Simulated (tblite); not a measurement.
Run report: C2H7ClSSi2, geometry relaxation

System: C2H7ClSSi2.
Method: GFN2-xTB geometry optimisation, gas phase (tblite 0.8.0).

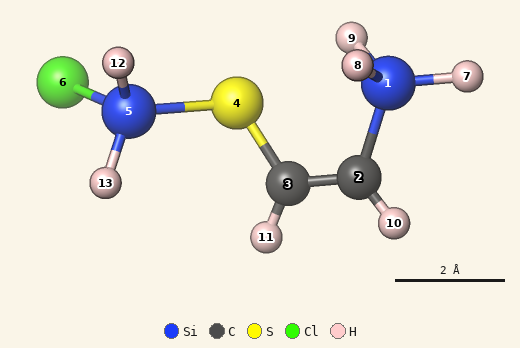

The structure as given in the input (ball-and-stick view, seen at a tilt; atoms are numbered from 1 in the order of the input).

### Input
```
{"job": {"kind": "relax", "xc": "GFN2-xTB", "basis": "xTB"}, "charge": 0, "multiplicity": 1}
Si    -2.210100    -0.522100     0.448400
C     -1.529800     1.106900    -0.125300
C     -0.238200     1.051200    -0.548700
S      0.558800    -0.526500    -0.526200
Si     2.596000    -0.500800     0.027200
Cl     3.671300    -1.329100    -1.588800
H     -3.676400    -0.505900     0.484700
H     -1.603800    -0.761600     1.769300
H     -1.669200    -1.524900    -0.467100
H     -2.087900     2.019900    -0.098700
H      0.244300     1.968500    -0.908600
H      2.768600    -1.285500     1.242200
H      3.171900     0.810200     0.273700
```

The first line tells a small driver script what to run in tblite; the rest is the geometry in Å.

Hardware: 1 CPU thread, shared host.

Run as:
```bash
OMP_NUM_THREADS=1 python <driver script> task.json out
```

### What the program printed
```
step      E/eV     max force
  0    -520.23653    2.063
  1    -520.34284    1.320
  2    -520.41234    0.635
  3    -520.46157    0.558
  4    -520.48594    0.618
  5    -520.53329    0.637
  6    -520.55694    0.509
  7    -520.57793    0.446
  8    -520.59201    0.382
  9    -520.60771    0.336
 10    -520.62284    0.325
 11    -520.63546    0.293
 12    -520.64665    0.294
 13    -520.65996    0.389
 14    -520.67598    0.447
 15    -520.69222    0.378
 16    -520.70604    0.335
 17    -520.71852    0.360
 18    -520.73082    0.351
 19    -520.74093    0.287
 20    -520.74756    0.182
 21    -520.75172    0.186
 22    -520.75608    0.199
 23    -520.76137    0.228
 24    -520.76686    0.171
 25    -520.77150    0.201
 26    -520.77594    0.202
 27    -520.78163    0.217
 28    -520.78775    0.211
 29    -520.79277    0.159
 30    -520.79633    0.151
 31    -520.79907    0.155
 32    -520.80151    0.134
 33    -520.80362    0.106
 34    -520.80530    0.112
 35    -520.80689    0.117
 36    -520.80860    0.101
 37    -520.80998    0.092
 38    -520.81077    0.052
 39    -520.81121    0.054
 40    -520.81162    0.059
 41    -520.81209    0.058
 42    -520.81253    0.056
 43    -520.81285    0.033
 44    -520.81307    0.037
 45    -520.81325    0.043
 46    -520.81347    0.033
 47    -520.81371    0.030
 48    -520.81392    0.026
 49    -520.81410    0.040
 50    -520.81428    0.049
 51    -520.81451    0.050
 52    -520.81486    0.046
 53    -520.81532    0.056
 54    -520.81583    0.068
 55    -520.81635    0.070
 56    -520.81698    0.077
 57    -520.81794    0.112
 58    -520.81938    0.144
 59    -520.82108    0.134
 60    -520.82256    0.103
 61    -520.82377    0.105
 62    -520.82526    0.121
 63    -520.82727    0.176
 64    -520.83037    0.223
 65    -520.83384    0.183
 66    -520.83901    0.123
 67    -520.84015    0.107
 68    -520.84259    0.154
 69    -520.84487    0.171
 70    -520.84948    0.196
 71    -520.85410    0.102
 72    -520.85532    0.115
 73    -520.85513    0.158
 74    -520.85731    0.111
 75    -520.85800    0.109
 76    -520.86125    0.251
 77    -520.86345    0.062
 78    -520.86406    0.052
 79    -520.86471    0.089
 80    -520.86501    0.046
 81    -520.86525    0.033
 82    -520.86568    0.054
 83    -520.86675    0.079
 84    -520.86785    0.113
 85    -520.86851    0.076
 86    -520.86904    0.034
 87    -520.86924    0.029
 88    -520.86933    0.024
 89    -520.86945    0.025
 90    -520.86956    0.031
 91    -520.86970    0.036
 92    -520.86988    0.032
 93    -520.87004    0.029
 94    -520.87022    0.027
 95    -520.87030    0.019
 96    -520.87038    0.020
 97    -520.87044    0.021
 98    -520.87052    0.019
 99    -520.87058    0.019
100    -520.87062    0.010
101    -520.87064    0.009
```

### Trajectory as extended XYZ (Å, eV, eV/Å), 8 of the 102 frames kept, from step=0 to step=101
```
13
Properties=species:S:1:pos:R:3:forces:R:3 step=0 energy=-520.23653
Si   -2.2101   -0.5221    0.4484   -0.3520  -0.5870   0.3320
C    -1.5298    1.1069   -0.1253    1.8640  -0.3870  -0.4710
C    -0.2382    1.0512   -0.5487   -1.6270   1.1040   0.6260
S     0.5588   -0.5265   -0.5262   -0.0890   0.2220  -0.4050
Si    2.5960   -0.5008    0.0272    1.4000  -0.0530  -0.6360
Cl    3.6713   -1.3291   -1.5888   -0.5660   0.3850   0.9460
H    -3.6764   -0.5059    0.4847    0.1130   0.0430   0.0200
H    -1.6038   -0.7616    1.7693   -0.1730  -0.0070  -0.0090
H    -1.6692   -1.5249   -0.4671   -0.6570  -0.2140  -0.0070
H    -2.0879    2.0199   -0.0987    0.0850   0.2770  -0.2200
H     0.2443    1.9685   -0.9086    0.2860  -0.7640   0.0910
H     2.7686   -1.2855    1.2422   -0.1190  -0.1380  -0.1540
H     3.1719    0.8102    0.2737   -0.1640   0.1180  -0.1140
13
Properties=species:S:1:pos:R:3:forces:R:3 step=14 energy=-520.67598
Si   -2.2664   -0.5567    0.4622   -0.1620  -0.1710   0.0200
C    -1.4333    1.0200   -0.1261    0.1420   0.1150  -0.1090
C    -0.1632    1.0355   -0.5171   -0.0730   0.2140   0.0650
S     0.6582   -0.5114   -0.7257    0.1230   0.0310  -0.0780
Si    2.6966   -0.3968   -0.0241   -0.1880   0.0820  -0.0940
Cl    3.7564   -1.3018   -1.4443    0.2720  -0.0320  -0.1910
H    -3.7098   -0.3635    0.5634   -0.0980   0.1860   0.0130
H    -1.7319   -0.8451    1.7923    0.0720  -0.0300   0.0710
H    -2.0690   -1.6900   -0.4293    0.0620  -0.0510  -0.0840
H    -1.9790    1.9516   -0.1312    0.0040   0.0940   0.0880
H     0.3836    1.9393   -0.8003   -0.1030  -0.4320   0.0490
H     2.7393   -1.2513    1.1371    0.0130  -0.0290   0.2980
H     3.1142    0.9706    0.2253   -0.0650   0.0240  -0.0460
13
Properties=species:S:1:pos:R:3:forces:R:3 step=29 energy=-520.79277
Si   -2.3944   -0.5676    0.4725    0.1140   0.0080   0.0110
C    -1.3405    0.8930   -0.0666   -0.0220   0.0980  -0.0340
C    -0.0967    0.8617   -0.5194   -0.0610  -0.0150   0.0070
S     0.7224   -0.6405   -0.9473    0.0690  -0.1420   0.0160
Si    2.6815   -0.3510   -0.0998    0.0740   0.0300   0.1120
Cl    4.0646   -1.1457   -1.3108   -0.0230  -0.0300  -0.0160
H    -3.7549   -0.0514    0.6135   -0.0560   0.0050   0.0450
H    -1.8383   -0.9749    1.7672   -0.0650  -0.0640   0.0280
H    -2.3853   -1.6771   -0.4667    0.0350  -0.0670  -0.0850
H    -1.7821    1.8713    0.0629    0.0280   0.1220   0.0530
H     0.4852    1.7471   -0.7331   -0.0030   0.0260  -0.0310
H     2.7127   -1.0476    1.1855   -0.0240   0.1070  -0.1070
H     2.9213    1.0831    0.0245   -0.0680  -0.0770   0.0020
13
Properties=species:S:1:pos:R:3:forces:R:3 step=43 energy=-520.81285
Si   -2.3824   -0.5557    0.4717    0.0180  -0.0250   0.0000
C    -1.3152    0.9140   -0.0279   -0.0070  -0.0100   0.0150
C    -0.0907    0.8332   -0.5248   -0.0190  -0.0110  -0.0230
S     0.6989   -0.7038   -0.9076   -0.0030   0.0100   0.0050
Si    2.6643   -0.3444   -0.1031    0.0070   0.0030   0.0060
Cl    4.0536   -1.1479   -1.2973   -0.0090  -0.0260  -0.0150
H    -3.7519   -0.0566    0.6264    0.0150   0.0050  -0.0100
H    -1.8880   -1.0500    1.7612    0.0050  -0.0060   0.0020
H    -2.3333   -1.6182   -0.5282   -0.0140   0.0190  -0.0080
H    -1.7131    1.9099    0.1208   -0.0090   0.0090  -0.0100
H     0.5026    1.6969   -0.7929    0.0070   0.0050   0.0270
H     2.7120   -0.9734    1.2064    0.0060  -0.0020   0.0290
H     2.8388    1.0966   -0.0224    0.0050   0.0280  -0.0170
13
Properties=species:S:1:pos:R:3:forces:R:3 step=58 energy=-520.81938
Si   -2.3776   -0.5804    0.4453   -0.0770   0.1220   0.0050
C    -1.3187    0.9095   -0.0045   -0.0300   0.0420   0.0100
C    -0.0846    0.8346   -0.4749    0.0000  -0.0210  -0.0900
S     0.6948   -0.7097   -0.8438    0.0110   0.0400   0.0280
Si    2.6765   -0.3207   -0.0982    0.0290  -0.0530  -0.0520
Cl    3.9837   -1.2627   -1.2899   -0.0100   0.0260   0.0630
H    -3.7274   -0.0393    0.6357   -0.0170  -0.0490   0.0150
H    -1.8727   -1.1256    1.7060    0.0180  -0.0540   0.0200
H    -2.3788   -1.5842   -0.6117    0.0100  -0.0250  -0.0130
H    -1.7312    1.9015    0.1356    0.0100  -0.0200  -0.0030
H     0.5131    1.6970   -0.7392    0.0050  -0.0150   0.0510
H     2.7533   -0.8408    1.2591    0.0130   0.0100  -0.0130
H     2.8652    1.1214   -0.1371    0.0370  -0.0020  -0.0210
13
Properties=species:S:1:pos:R:3:forces:R:3 step=72 energy=-520.85532
Si   -2.4834   -0.6024    0.3458    0.0050   0.0210  -0.0070
C    -1.3557    0.8807    0.0795   -0.0360   0.0180  -0.0250
C    -0.0803    0.7949   -0.2690    0.0200   0.0250  -0.0210
S     0.7278   -0.7307   -0.6135   -0.0010  -0.0140   0.0130
Si    2.7719   -0.2240   -0.1611   -0.0530  -0.0530  -0.0590
Cl    3.9046   -1.6384   -0.9931    0.0760  -0.0860  -0.0100
H    -3.7762   -0.0806    0.8000    0.0240  -0.0010   0.0050
H    -1.8826   -1.4585    1.3680   -0.0140  -0.0170   0.0330
H    -2.6563   -1.3547   -0.8960    0.0060   0.0170  -0.0190
H    -1.7374    1.8857    0.2078   -0.0940  -0.0380   0.0440
H     0.5423    1.6653   -0.4118    0.0930   0.0220  -0.0020
H     2.9424   -0.2014    1.2800    0.0000   0.0040   0.0920
H     3.0785    1.0645   -0.7545   -0.0250   0.1030  -0.0450
13
Properties=species:S:1:pos:R:3:forces:R:3 step=87 energy=-520.86924
Si   -2.5224   -0.6143    0.2904    0.0090   0.0090   0.0010
C    -1.3504    0.8518    0.1468    0.0020  -0.0050   0.0000
C    -0.0600    0.7671   -0.1468    0.0030  -0.0010   0.0010
S     0.7485   -0.7650   -0.4749   -0.0030   0.0010  -0.0040
Si    2.8084   -0.1834   -0.2307    0.0050   0.0070  -0.0070
Cl    3.9346   -1.7664   -0.7000   -0.0080   0.0040   0.0030
H    -3.7511   -0.0845    0.8897   -0.0110  -0.0170  -0.0050
H    -1.9502   -1.6491    1.1520    0.0050   0.0260  -0.0120
H    -2.7994   -1.1542   -1.0420    0.0050   0.0000   0.0100
H    -1.7478    1.8466    0.3056    0.0100  -0.0060  -0.0030
H     0.5884    1.6289   -0.2296    0.0020  -0.0090   0.0160
H     3.0180    0.1977    1.1601   -0.0060   0.0060  -0.0160
H     3.0790    0.9254   -1.1383   -0.0140  -0.0160   0.0150
13
Properties=species:S:1:pos:R:3:forces:R:3 step=101 energy=-520.87064
Si   -2.5300   -0.6107    0.2709    0.0010   0.0010  -0.0030
C    -1.3486    0.8500    0.1658   -0.0030   0.0000   0.0020
C    -0.0537    0.7564   -0.1044   -0.0010  -0.0010   0.0060
S     0.7494   -0.7781   -0.4311   -0.0050   0.0010   0.0020
Si    2.8097   -0.1767   -0.2515   -0.0040  -0.0050  -0.0010
Cl    3.9301   -1.7916   -0.6083    0.0040   0.0010   0.0030
H    -3.7574   -0.1122    0.8987    0.0020   0.0040  -0.0020
H    -1.9431   -1.6708    1.0880   -0.0010  -0.0020   0.0040
H    -2.8221   -1.1021   -1.0768    0.0060  -0.0050  -0.0020
H    -1.7382    1.8461    0.3325   -0.0010   0.0020  -0.0030
H     0.6047    1.6124   -0.1591    0.0020   0.0030   0.0050
H     3.0276    0.3192    1.1010   -0.0010  -0.0060  -0.0040
H     3.0671    0.8587   -1.2434    0.0000   0.0060  -0.0070
```

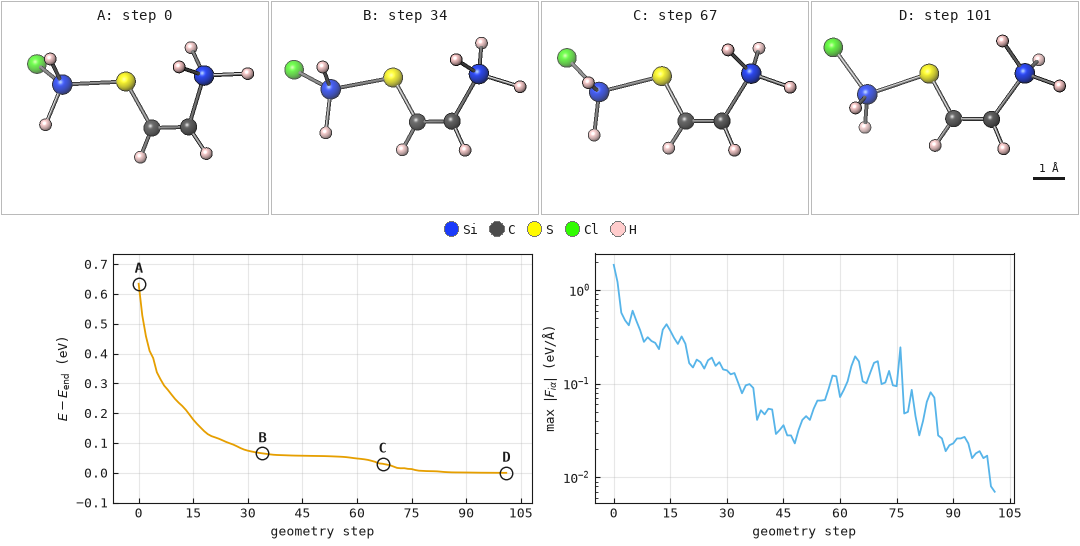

Frames of the relaxation (ball-and-stick view, seen at a tilt) above the curves, on which the letters mark them (steps are counted from 0).

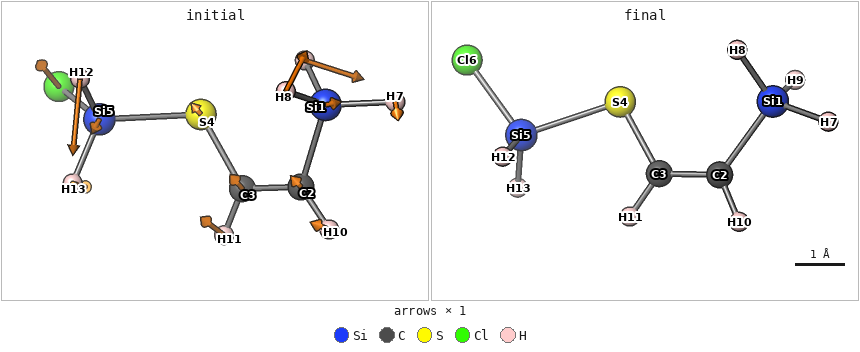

Before (left) and after (right) the relaxation, at one scale (ball-and-stick view, seen at a tilt). The orange arrows give the displacements, at true length. The largest move after the best rigid fit is that of H12, 1.62 Å. By element the largest moves are H 1.62 Å, Cl 1.22 Å, C 0.56 Å, Si 0.43 Å, S 0.35 Å. Distances before and after: Si5–Cl6 2.110 → 1.998 Å, S4–Si5 2.111 → 2.154 Å, C2–C3 1.360 → 1.326 Å, Si1–C2 1.856 → 1.882 Å. Among the angles that change: C3–S4–Si5 115.3° → 100.2°, Si1–C2–C3 114.1° → 124.7°, S4–C3–H11 123.5° → 113.7°. Over 101 geometry steps the energy falls by 0.634 eV. The largest force component goes from 1.9 to 0.007 eV/Å. (Atoms are counted from 1 in the order of the input.)

### Key numbers

| quantity | value |
| --- | --- |
| outcome | converged |
| total energy | −520.8706 eV |
| wall time | 1.4 s |
| peak memory | 0.18 GiB |

Hardware used: one thread of Arm Neoverse N1. The machine was shared with other jobs.
